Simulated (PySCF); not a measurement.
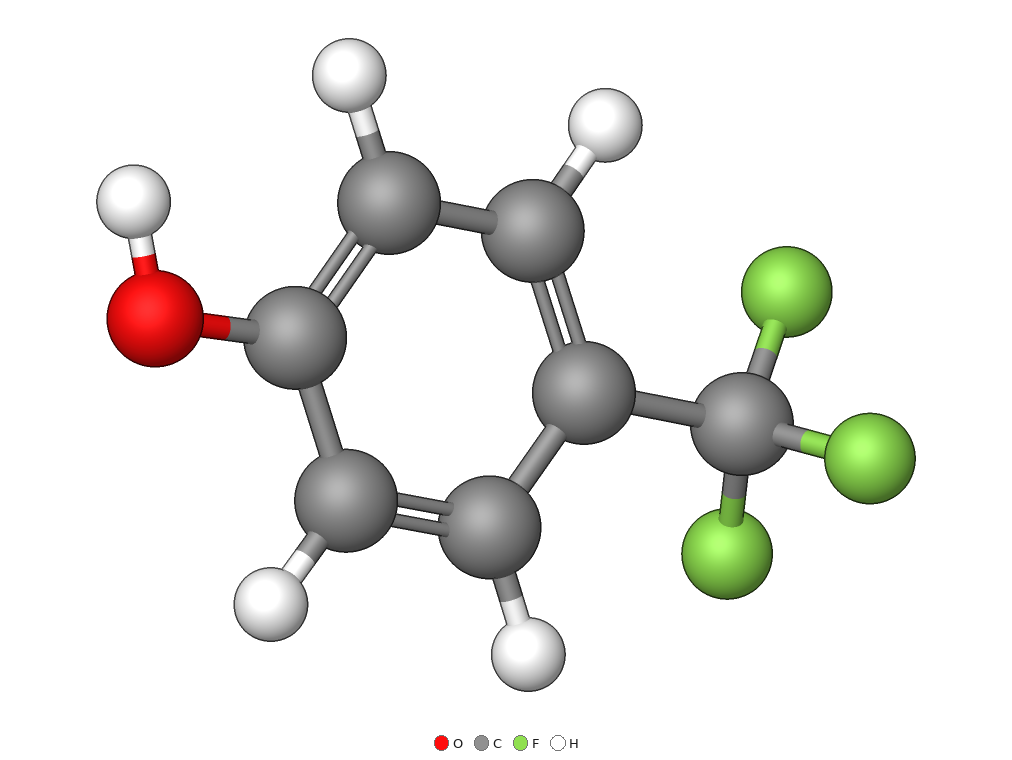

Simulated data, not a measurement (program: PySCF).

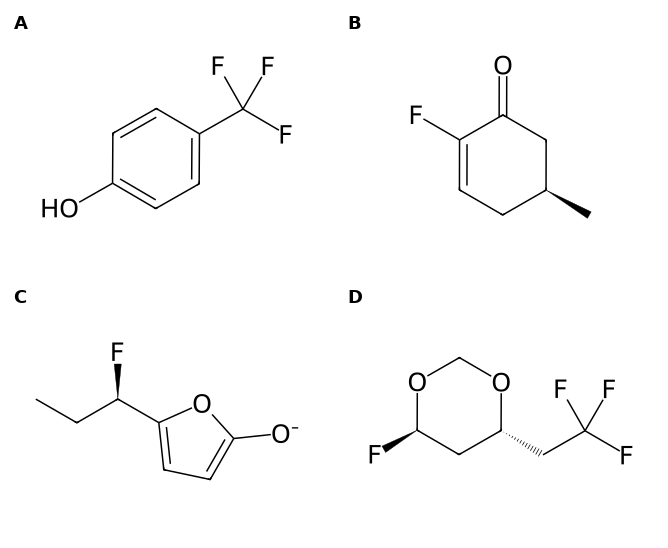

Which structural formula matches the 3D model?

A, `Oc1ccc(C(F)(F)F)cc1`.

Run times: 4 timed runs behind this (inputs of 16 to 20 atoms) took 2.6 to 3.8 min of wall time each, on one thread (processor not recorded).
